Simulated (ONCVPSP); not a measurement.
## Bk: pseudopotential generation

- system: berkelium (Bk, Z = 97), core [Rn] 5f8, reference valence 6d1.5 7s1.5, valence charge 3.
- method: ONCV potential, LDA (Perdew-Zunger), scalar-relativistic, made with ONCVPSP 4.0.1

Input:
```
# ATOM AND REFERENCE CONFIGURATION
# atsym  z   nc   nv     iexc    psfile
  Bk 97.00   16    2        3      upf
#
#   n    l    f
    1    0    2.00
    2    0    2.00
    2    1    6.00
    3    0    2.00
    3    1    6.00
    3    2   10.00
    4    0    2.00
    4    1    6.00
    4    2   10.00
    4    3   14.00
    5    0    2.00
    5    1    6.00
    5    2   10.00
    5    3    8.00
    6    0    2.00
    6    1    6.00
    6    2    1.50
    7    0    1.50
#
# PSEUDOPOTENTIAL AND OPTIMIZATION
# lmax
    2
#
#   l,   rc,      ep,       ncon, nbas, qcut
    0    2.45    0.00    4    8    2.10
    1    4.15    0.38    4    7    2.00
    2    3.90    0.00    4    9    3.60
#
# LOCAL POTENTIAL
# lloc, lpopt,  rc(5),   dvloc0
    4    5    1.75    2.00
#
# VANDERBILT-KLEINMAN-BYLANDER PROJECTORs
# l, nproj, debl
    0    2    1.00
    1    3    0.60
    2    2    4.00
#
# MODEL CORE CHARGE
# icmod, fcfact, rcfact
    3    6.00    1.25
#
# LOG DERIVATIVE ANALYSIS
# epsh1, epsh2, depsh
   -2.00    5.00    0.02
#
# OUTPUT GRID
# rlmax, drl
    6.00    0.01
#
# TEST CONFIGURATIONS
# ncnf
    4
# nvcnf
#   n    l    f
    2
    6    2    1.00
    7    0    2.00
#
    2
    6    2    1.00
    7    0    1.00
#
    2
    6    2    1.00
    7    0    0.00
#
    2
    6    2    2.00
    7    0    1.00
#
```

Hardware: 1 CPU thread, shared host.

Run as:
```bash
oncvpsp.x < Bk.dat > Bk.out
```

Output (extracts):
```
ONCVPSP  (Optimized Norm-Conservinng Vanderbilt PSeudopotential)
scalar-relativistic version 4.0.1

#   n    l    f        energy (Ha)
    1    0    2.00    -4.8611929E+03
    2    0    2.00    -9.2795244E+02
    2    1    6.00    -7.5480430E+02
    3    0    2.00    -2.3832624E+02
    3    1    6.00    -1.9091734E+02
    3    2   10.00    -1.5334558E+02
    4    0    2.00    -6.2655087E+01
    4    1    6.00    -4.7218271E+01
    4    2   10.00    -3.2933861E+01
    4    3   14.00    -1.8204381E+01
    5    0    2.00    -1.4360933E+01
    5    1    6.00    -9.4481010E+00
    5    2   10.00    -4.6294245E+00
    5    3    8.00    -2.6837844E-01
    6    0    2.00    -2.1279136E+00
    6    1    6.00    -9.6736634E-01
    6    2    1.50    -6.9756399E-02
    7    0    1.50    -1.7168825E-01

Reference configufation results
  iterations    30
  all-electron total energy (Ha)   -3.20616179D+04

Begin loop to  construct optimized pseudo wave functions
and semi-local pseudopoentials for all angular momenta

   Wellstate for l =  0  n =  8
     eigenvalue =   0.8283
     asymptotic potential =   1.3283
     half-point radius =  4.5702

Calculating optimized projector #   1

 for l=   0

    Fraction of norm inside rc  0.133894
    Optimizing pswf for qcut=   2.09 a_B^-1,  ecut=   2.19 Ha

optimize: ERROR ps0norm > uunorm, code will stop
```

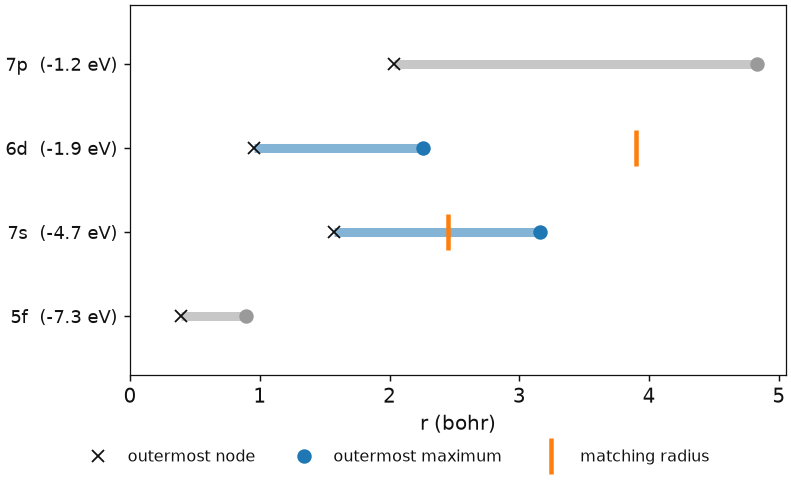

Fig. 1: Outer shells of the all-electron reference atom: each bar runs from the outermost node (or the nucleus) to the outermost maximum of u(r); the tick is the radius chosen for the pseudo-wave. Shells without a tick have no pseudo-wave of their own. Levels, nodes and maxima are from ld1.x, scalar-relativistic.

- Radii against the shells: 7s: 2.45 bohr, between node and maximum; 6d: 3.90 bohr, outside the maximum.

Outcome:

| quantity | value |
| --- | --- |
| outcome | ended with an error |

What went wrong:

The generator stopped with the message “optimize: ERROR ps0norm > uunorm, code will stop”. In words: the continuity conditions at rc already need more norm inside rc than the all-electron wave has, so norm conservation cannot be met. The open f shell is frozen into the core, so the potential fits one valence alone and carries no f magnetism. It was at work on the s channel when it stopped.

Run time: the ONCVPSP run behind this lasted 0.42 s of wall time on one thread (processor not recorded).
